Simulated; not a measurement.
# Dielectric response of BaF2 (110) films, part 4 of 4

Aim: the electronic and static ε of fluorite BaF2 (110) from films of several thicknesses in a field.

Plane-wave DFT, PBEsol, built-in PAW.

So far. Step 16 (Response with the atoms held, 27 atoms, units 9): The induced dipole is that of a conductor 11.51 Å thick. Step 17 (Relaxing in the field, 27 atoms, units 9, field 0.05 …): The dipole is 0.132 e·Å, and the gap on the mesh 5.597 eV.

### Step 18. Relaxing in the field, 27 atoms, units 9, field -0.05 V/Å

The opposite sign, again from the field-free geometry; the difference of the two cancels what relaxes without a field.

The input, input.yaml:

```yaml
crystal:
  lattice:
    - [4.38406204, 0.0, 0.0]
    - [0.0, 6.2, 0.0]
    - [0.0, 0.0, 35.5362481734]
  atoms:
    - { symbol: Ba, position: [0.5, 0.5, 0.262372928] }
    - { symbol: F, position: [0.0, 0.7293548034, 0.260175168] }
    - { symbol: F, position: [0.0, 0.2706451966, 0.260175168] }
    - { symbol: Ba, position: [0.0, 0.0, 0.3163877002] }
    - { symbol: F, position: [0.5, 0.2494837818, 0.3188117056] }
    - { symbol: F, position: [0.5, 0.7505162182, 0.3188117056] }
    - { symbol: Ba, position: [0.5, 0.5, 0.379809845] }
    - { symbol: F, position: [0.0, 0.7483173854, 0.3787139898] }
    - { symbol: F, position: [0.0, 0.2516826146, 0.3787139898] }
    - { symbol: Ba, position: [0.0, 0.0, 0.4391937445] }
    - { symbol: F, position: [0.5, 0.2479287434, 0.4396283753] }
    - { symbol: F, position: [0.5, 0.7520712566, 0.4396283753] }
    - { symbol: Ba, position: [0.5, 0.5, 0.5] }
    - { symbol: F, position: [0.0, 0.7481990181, 0.5] }
    - { symbol: F, position: [0.0, 0.2518009819, 0.5] }
    - { symbol: Ba, position: [0.0, 0.0, 0.5608062556] }
    - { symbol: F, position: [0.5, 0.2479287433, 0.5603716247] }
    - { symbol: F, position: [0.5, 0.7520712567, 0.5603716247] }
    - { symbol: Ba, position: [0.5, 0.5, 0.6201901551] }
    - { symbol: F, position: [0.0, 0.7483173853, 0.6212860102] }
    - { symbol: F, position: [0.0, 0.2516826147, 0.6212860102] }
    - { symbol: Ba, position: [0.0, 0.0, 0.6836122999] }
    - { symbol: F, position: [0.5, 0.2494837816, 0.6811882944] }
    - { symbol: F, position: [0.5, 0.7505162184, 0.6811882944] }
    - { symbol: Ba, position: [0.5, 0.5, 0.7376270719] }
    - { symbol: F, position: [0.0, 0.7293548032, 0.7398248319] }
    - { symbol: F, position: [0.0, 0.2706451968, 0.7398248319] }
kpoints:
  mp_grid: { grid: [6, 4, 1] }
hamiltonian:
  xc: pbesol
scf:
  occupations: { method: fixed }
  convergence: { dr2_threshold: 1.0e-10 }
efield:
  axis: 3
  dipole_correction: true
  ramp_position: 0.97
  ramp_width: 0.06
  amplitude: -0.05
relax:
  f_tol: 0.0006
  max_steps: 70
output:
  write_potential: true
  write_density: true
  volumetric_format: npy
```

Launch:

```console
$ dft run input.yaml --threads 4 --pin off --max-ram 8192MiB --backend cpu --events-out ev --progress --plain --runs-dir out
```

Numbers of over 12 decimals in the logs are rounded to 6 here.

What it wrote:

```text
[...]
Crystal: 27 atoms, lattice volume = 965.917 Å³
Basis set: ecut = 420 eV, 18889 PW (Γ), exchange–correlation on 60×90×480 points (8 copies of the dense FFT grid, shifted against one another)
Bands: 135, of which v1, the nominal top of the filled ones, is band 108 counted from 1 (107 counted from 0)
Symmetry: 4 space group operations
k-points: 12 of 24
[...]
- { symbol: Ba, position: [0, 0, 0.560726] }
[...]
- { symbol: Ba, position: [0.500000, 0.500000, 0.620095] }
[...]
- { symbol: Ba, position: [0, 0, 0.683545] }
    - { symbol: F, position: [0.500000, 0.249390, 0.681191] }
    - { symbol: F, position: [0.500000, 0.750610, 0.681191] }
    - { symbol: Ba, position: [0.500000, 0.500000, 0.737505] }
    - { symbol: F, position: [0, 0.729445, 0.739922] }
    - { symbol: F, position: [0, 0.270555, 0.739922] }
[key lines of the parts left out:]
SCF converged after 10 iterations
Free energy (F): -67225.027617 eV
Fermi energy:    -0.966087 eV
Dipole field:    D = -0.024812 V/Å  (p = -0.132444 e·Å, saw-weighted, corrected)
```

The job ended after 88 s (4 threads of Intel Xeon 6975P-C (Granite Rapids), shared host; peak memory 3 GiB; 5.6 min of CPU time).

No atom moved by 0.005 Å in the relaxation.

The relaxation took 3 steps and lowered the energy by 0.0012 eV; the largest force on the free atoms ends at 5.6e-4 eV/Å.

The dipole is -0.132 e·Å, and the gap on the mesh 5.597 eV.

### Step 19. Response with the atoms relaxed, 27 atoms, units 9

This step: plane-wave DFT, PBEsol, built-in PAW; response to a field along the normal, atoms relaxed.

This step gave:

```yaml
equivalent_conductor_thickness_p_eps_0ae: 17.63 Å
inner_field_over_outer_field: 0.1121
local_eps_in_the_middle: 8.920
```

The local field over applied field oscillates, so the rows of the table below give means over windows of 2 Å about each position, cut where the curve ends. Its maxima inside the range that stand out by 2 % of the span (Å: value): 12.1: 0.215, 16.3: 0.138, 19.2: 0.138, 23.4: 0.215. Its minima: 9.9: -0.0500, 14.2: 0.0707, 18.4: 0.107, 21.3: 0.0707, 25.6: -0.0500.

Local field over the applied field, running mean. From the potentials at -0.05 and 0.05 V/Å; running mean over 2.192 Å, taken twice. Local field over applied field against z; means over each step:

```
z (Å)  local field over applied field
    6                           0.977
    8                           0.534
   10                          0.0381
   12                           0.159
   14                           0.101
   16                           0.124
   18                           0.112
   20                           0.120
   22                           0.112
   24                           0.142
   26                          0.0710
   28                           0.698
   30                           0.995
```

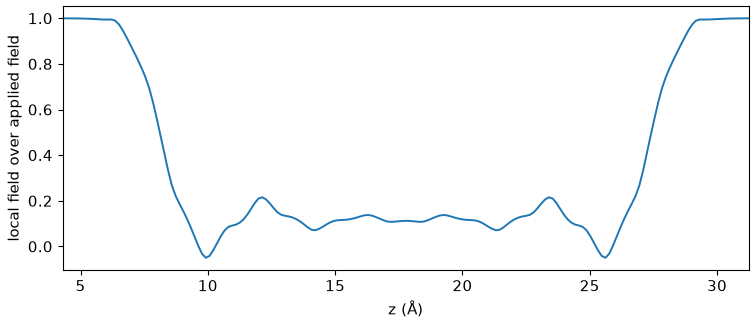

Local field over applied field against z.

The induced dipole is that of a conductor 17.63 Å thick.

### Step 20. Electronic ε from the series

This step: plane-wave DFT, PBEsol, built-in PAW; permittivity from the thickness series, atoms held.

Each added layer adds t(1 − 1/ε) to the dipole term, so the slope against thickness gives ε without a choice of where the film ends.

This step gave:

```
slope                : 0.5863
intercept of the fit : 1.515 Å
ε of the interior    : 2.417
```

Table of equivalent conductor thickness by distance between the outer atoms:

```
distance between the outer atoms (Å)  equivalent conductor thickness (Å)
                                6.31                                5.21
                               10.60                                7.73
                               17.05                                11.5
```

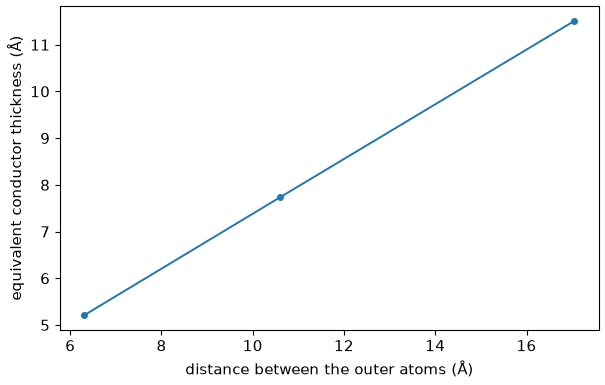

Equivalent conductor thickness, plotted against distance between the outer atoms.

By hand, from the thinnest and the thickest film: slope = (11.506 − 5.212) / (17.045 − 6.311) = 0.586, so ε = 1/(1 − 0.586) = 2.42.

### Step 21. Static ε from the series

This step: plane-wave DFT, PBEsol, built-in PAW; permittivity from the thickness series, atoms relaxed.

The same fit for the relaxed films. The nearer its slope lies to 1, the more ε hangs on small errors.

Numbers from this step:

* slope: 0.8931
* intercept of the fit: 2.412 Å
* ε of the interior: 9.353

Table of equivalent conductor thickness by distance between the outer atoms:

```
distance between the outer atoms (Å)  equivalent conductor thickness (Å)
                                6.31                                8.05
                               17.05                                17.6
```

By hand, from the thinnest and the thickest film: slope = (17.634 − 8.048) / (17.045 − 6.311) = 0.893, so ε = 1/(1 − 0.893) = 9.35. One nm of such a film has the capacitance of 3.9/9.35 = 0.42 nm of SiO₂ (its equivalent oxide thickness).

### Step 22. A changed input: efield.ramp_width = 0.15

This step: plane-wave DFT, PBEsol, built-in PAW.

System of this step: BaF2 (110), 4 units. The cell holds 12 atoms: 4 Ba and 8 F. Cell: a = 4.384 Å, b = 6.200 Å, c = 24.576 Å, α = 90.0°, β = 90.0°, γ = 90.0°. It derives from BaF2 (fluorite BaF2). Vacuum lies along c.

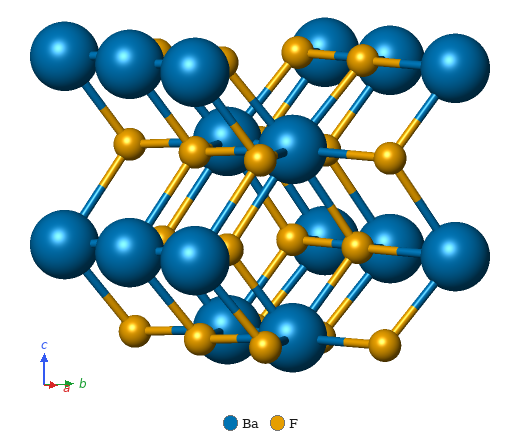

The cell of this step (barium blue, fluorine orange). 2×1×1 cells are drawn. Some periodic images of atoms are drawn too.

A run with a changed input: it repeats the earlier run at 0.1 V/Å, 4 units with efield.ramp_width from 0.06 to 0.15.

The input, input.yaml:

```yaml
crystal:
  lattice:
    - [4.38406204, 0.0, 0.0]
    - [0.0, 6.2, 0.0]
    - [0.0, 0.0, 24.576093065]
  atoms:
    - { symbol: Ba, position: [0.5, 0.5, 0.3759340283] }
    - { symbol: F, position: [0.0, 0.729312581, 0.3716040115] }
    - { symbol: F, position: [0.0, 0.270687419, 0.3716040115] }
    - { symbol: Ba, position: [0.0, 0.0, 0.4519050593] }
    - { symbol: F, position: [0.5, 0.2493797742, 0.4573063208] }
    - { symbol: F, position: [0.5, 0.7506202258, 0.4573063208] }
    - { symbol: Ba, position: [0.5, 0.5, 0.5480949417] }
    - { symbol: F, position: [0.0, 0.7493797751, 0.5426936792] }
    - { symbol: F, position: [0.0, 0.2506202249, 0.5426936792] }
    - { symbol: Ba, position: [0.0, 0.0, 0.6240659722] }
    - { symbol: F, position: [0.5, 0.2293125811, 0.6283959878] }
    - { symbol: F, position: [0.5, 0.7706874189, 0.6283959878] }
kpoints:
  mp_grid: { grid: [6, 4, 1] }
hamiltonian:
  xc: pbesol
scf:
  occupations: { method: fixed }
  convergence: { dr2_threshold: 1.0e-10 }
efield:
  axis: 3
  dipole_correction: true
  ramp_position: 0.97
  ramp_width: 0.15
  amplitude: 0.1
output:
  write_potential: true
  write_density: true
  volumetric_format: npy
```

What it wrote:

```text
[...]
Crystal: 12 atoms, lattice volume = 668.007 Å³
Basis set: ecut = 420 eV, 13069 PW (Γ)
Bands: 60, of which v1, the nominal top of the filled ones, is band 48 counted from 1 (47 counted from 0)
Symmetry: 4 space group operations
k-points: 12 of 24
[...]
SCF iter   1: F=—  HF=-29884.798603 eV  |F-HF|=—  |Δ(HF+E_count)|=         —  Δρ=5.56e-2  dr2=2.46e1  ethr=3.10e-3  p=0.141 e·Å  D=3.83e-2 V/Å  ΔV_dip=-0.94 eV  dr2_dipole=2.42e-3  V_vac-E_F(+/−)=14.17/13.09 eV  ⟨swp⟩=6.5  Hψ=2718  notcnv=0  defer=119
[...]
SCF iter  13: F=-29876.978166 eV  HF=-29876.978166 eV  |F-HF|=1.09e-11  |Δ(HF+E_count)|=  1.02e-10  Δρ=5.49e-8  dr2=8.49e-12  ethr=1.00e-12  p=0.078 e·Å  D=2.12e-2 V/Å  ΔV_dip=-0.52 eV  dr2_dipole=3.72e-15  V_vac-E_F(+/−)=7.24/5.74 eV  ⟨swp⟩=22.9  Hψ=4111  notcnv=0
SCF 1 converged in 13 iterations: F = -29876.978166 eV  dr2 = 8.49e-12
[...]
SCF converged after 13 iterations
[...]
Free energy (F): -29876.978166 eV
[...]
Internal energy: -29876.978166 eV  (E = F + TS)
E sigma→0 (E₀):  -29876.978166 eV
Fermi energy:    -3.001553 eV
Dipole field:    D = 0.021203 V/Å  (p = 0.078274 e·Å, saw-weighted, corrected)
Work function:   not extracted (applied field tilts the vacuum); planar V_es + V_field profile in the machine report
[...]
--- Band table (eV; the first three rows and the last of 12) ---
  k-point 0: bands = [... 44 lower, -3.2820, -3.2276, -3.1287, -3.0033, 2.4217, 3.0034, 3.5297, 3.9209, ... 8 higher]
  k-point 1: bands = [... 44 lower, -3.3323, -3.2799, -3.0962, -3.0806, 2.6698, 3.2645, 3.8062, 4.0264, ... 8 higher]
  k-point 2: bands = [... 44 lower, -3.3361, -3.3165, -3.1297, -3.0681, 3.1443, 3.5992, 3.7209, 4.1904, ... 8 higher]
  k-point 11: bands = [... 44 lower, -3.3374, -3.3063, -3.2998, -3.2020, 4.1693, 4.1756, 4.4101, 4.6739, ... 8 higher]
```

Wall time 10 s (4 threads); peak memory 1.4 GiB; 38 s of CPU time.

This step gave:

```
gap on the k-mesh       : 5.423 eV
dipole along the normal : 0.07827 e·Å
```

```
                     quantity  this run  earlier run  difference
dipole along the normal (e·Å)   0.07827      0.07829     -1.4e-5
       gap on the k-mesh (eV)     5.423        5.407       0.017
```

What moves beyond 0.01 in its unit (for the dipole 0.5 % and 5e-5 e·Å): gap on the k-mesh (+0.0165 eV).

### Step 23. A changed input

Another changed input: it repeats the earlier run at 0.1 V/Å, 4 units with efield.dipole_correction from true to false and efield.amplitude from 0.1 to -0.1.

input.yaml: that of step 22 with these lines changed.

```diff
@@ -27,6 +27,6 @@
   axis: 3
-  dipole_correction: true
+  dipole_correction: false
   ramp_position: 0.97
-  ramp_width: 0.15
-  amplitude: 0.1
+  ramp_width: 0.06
+  amplitude: -0.1
 output:
```

What it wrote:

```text
[...]
Crystal: 12 atoms, lattice volume = 668.007 Å³
Basis set: ecut = 420 eV, 13069 PW (Γ)
Bands: 60, of which v1, the nominal top of the filled ones, is band 48 counted from 1 (47 counted from 0)
Symmetry: 4 space group operations
k-points: 12 of 24
[...]
SCF iter   1: F=—  HF=-29877.033913 eV  |F-HF|=—  |Δ(HF+E_count)|=         —  Δρ=6.74e-3  dr2=2.07e-1  ethr=1.77e-3  p=0.000 e·Å  V_vac-E_F(+/−)=4.93/7.18 eV  ⟨swp⟩=5.8  Hψ=2946  notcnv=0  defer=108
[...]
SCF iter  10: F=-29876.979221 eV  HF=-29876.979221 eV  |F-HF|=8.37e-11  |Δ(HF+E_count)|=  2.33e-10  Δρ=7.25e-8  dr2=3.07e-11  ethr=1.00e-12  p=-0.099 e·Å  V_vac-E_F(+/−)=5.25/7.45 eV  ⟨swp⟩=24.2  Hψ=4817  notcnv=0
SCF 1 converged in 10 iterations: F = -29876.979221 eV  dr2 = 3.07e-11
[...]
SCF converged after 10 iterations
Free energy (F): -29876.979221 eV
[...]
Internal energy: -29876.979221 eV  (E = F + TS)
E sigma→0 (E₀):  -29876.979221 eV
Fermi energy:    -2.880977 eV
Dipole field:    D = -0.026916 V/Å  (p = -0.099365 e·Å, saw-weighted)
Work function:   not extracted (applied field tilts the vacuum); planar V_es + V_field profile in the machine report
[...]
--- Band table (eV; the first three rows and the last of 12) ---
  k-point 0: bands = [... 44 lower, -3.2132, -3.1289, -3.0081, -2.8829, 2.4019, 3.1334, 3.2463, 3.9682, ... 8 higher]
  k-point 1: bands = [... 44 lower, -3.2672, -3.1718, -2.9757, -2.9615, 2.6466, 3.4158, 3.4852, 4.0698, ... 8 higher]
  k-point 2: bands = [... 44 lower, -3.2749, -3.2627, -3.0135, -2.9476, 3.1360, 3.5588, 3.8783, 4.1637, ... 8 higher]
  k-point 11: bands = [... 44 lower, -3.2179, -3.1860, -3.1791, -3.0856, 4.2361, 4.2446, 4.4290, 4.7545, ... 8 higher]
```

Wall time 9 s (4 threads); peak memory 1.4 GiB.

```
                     quantity  this run  earlier run  difference
dipole along the normal (e·Å)  -0.09936      0.07829       -0.18
       gap on the k-mesh (eV)     5.283        5.407       -0.12
```

The applied field differs between the two, so the dipoles differ in any case.

With the dipole correction off, the periodic images add a field of their own to the typed one.

Besides the dipole, what moves beyond 0.01 in its unit (for the dipole 0.5 % and 5e-5 e·Å): gap on the k-mesh (-0.124 eV).

These numbers are not those of the isolated slab.

### Step 24. Summary of results

* electronic ε from the thickness series: 2.42
* static ε from the thickness series: 9.35
* local electronic ε, middle of 9 units: 2.40

**Reading.** The films give an electronic ε of 2.42 and a static ε of 9.35. The slope of the series and the field inside the thickest film give 2.42 and 2.40, in agreement. Ions raise ε from 2.42 to 9.35. The static value rests on two thicknesses alone. The in-plane lattice constants are held at typed bulk values. Semilocal functionals tend to overestimate the electronic ε a little.

[Logs are printed without paths, hosts, clocks, repeated set-up lines and the standing remarks that a program may print on its own settings, such as how far it seeks lower states.]

[Hosts, paths, dates, database ids (printed as entryN), source tags and the programs' standing remarks are cut or masked in the printed files.]

[Maps of the electrostatic potential energy from the program leave out the sawtooth potential of an applied field or a dipole correction, so their vacuum need not be flat; planar profiles and work functions include it.]
